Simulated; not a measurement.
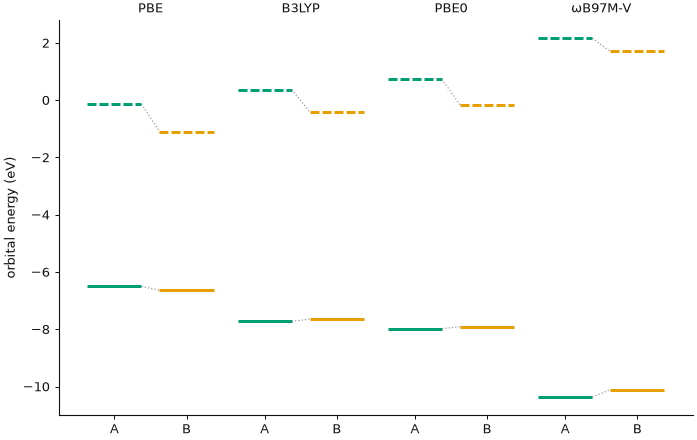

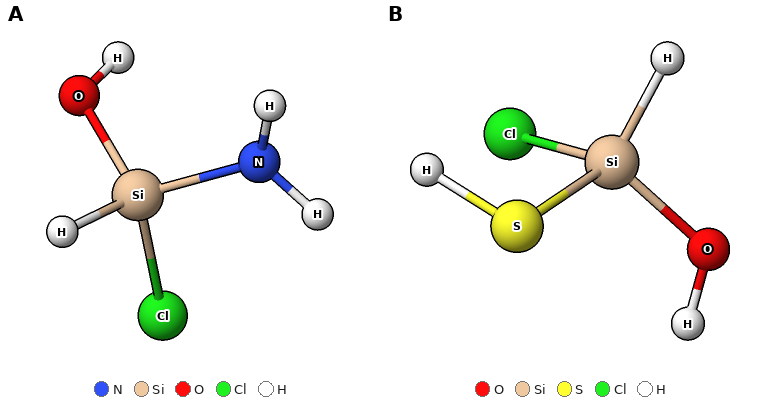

One change: A, SiNH₄OCl (SMILES N[Si@@H](O)Cl), becomes B, SiH₃SOCl (SMILES O[Si@H](S)Cl). NH₂ on Si is replaced by SH. HOMO (solid) and LUMO (dashed) computed in def2-TZVPP at PBE0-D4/def2-TZVP geometries, both minima by their frequencies, gas phase. Empty levels above zero depend strongly on the basis.

Question: What does the change do to HOMO and LUMO?

Answer: PBE: the HOMO falls by 0.15 eV, the LUMO falls by 0.97 eV, and the separation goes from 6.37 to 5.55 eV. B3LYP: the HOMO rises by 0.08 eV, the LUMO falls by 0.78 eV, and the separation goes from 8.09 to 7.23 eV. PBE0: the HOMO rises by 0.07 eV, the LUMO falls by 0.90 eV, and the separation goes from 8.71 to 7.74 eV. ωB97M-V: the HOMO rises by 0.26 eV, the LUMO falls by 0.46 eV, and the separation goes from 12.53 to 11.81 eV.

Question: Do the functionals agree on the effect?

Answer: Not on every direction; the HOMO shift lies between −0.15 and 0.26 eV and the LUMO shift between −0.97 and −0.46 eV, while the separations themselves differ by up to 6.3 eV between functionals.
